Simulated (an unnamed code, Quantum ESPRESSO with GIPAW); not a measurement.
# ¹⁷O NMR of Ca₄Al₂Si₅N₄O₁₁ glass, atom by atom

The model of silicon aluminium oxynitride glass has 26 atoms (Ca₄Al₂Si₅N₄O₁₁). It was melted and quenched by classical molecular dynamics and then relaxed with PBE. Each point is one O atom, with its shielding from a GIPAW calculation (PBE, Quantum ESPRESSO) and its coupling from the field gradient by the unnamed code.

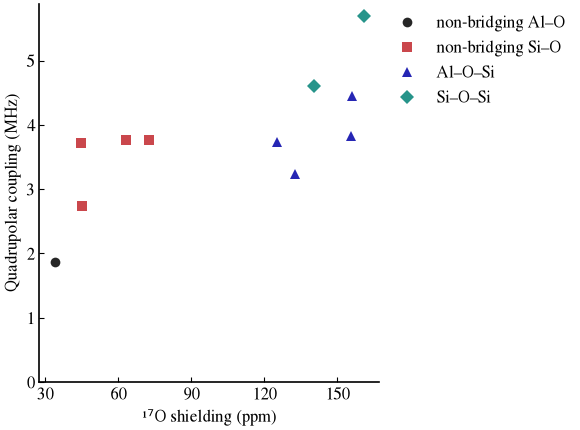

Oxygens bound to one Si and not bridging average 56.5 ppm and oxygens in Si–O–Si bridges 150.6 ppm. The two don't overlap on this axis. Computed so, ¹⁷O couplings come out about 10 to 20 % above those measured in silica. Real glasses cool far more slowly; the model shows how kinds of atom differ, and its counts of them shouldn't be taken over.

Wall times in the study that this comes from, which may hold more runs than are used here (PBE, Ca4Al2Si5N4O11, 26 atoms, k-mesh 2×2×2), on shared hosts:

| program | run | cutoff | hardware | wall time |
| --- | --- | --- | --- | --- |
| unnamed code | cell relaxation | 420 eV | 4 threads of Arm Neoverse V1 | 47 s |
| unnamed code | SCF and fields at the nuclei | 420 eV | 4 threads of Arm Neoverse V1 | 9.7 s |

Each time is that of one step. Some steps read the files of earlier runs, which need not all be listed here.

[This study's Quantum ESPRESSO runs used a patched development version (8.0dev).]
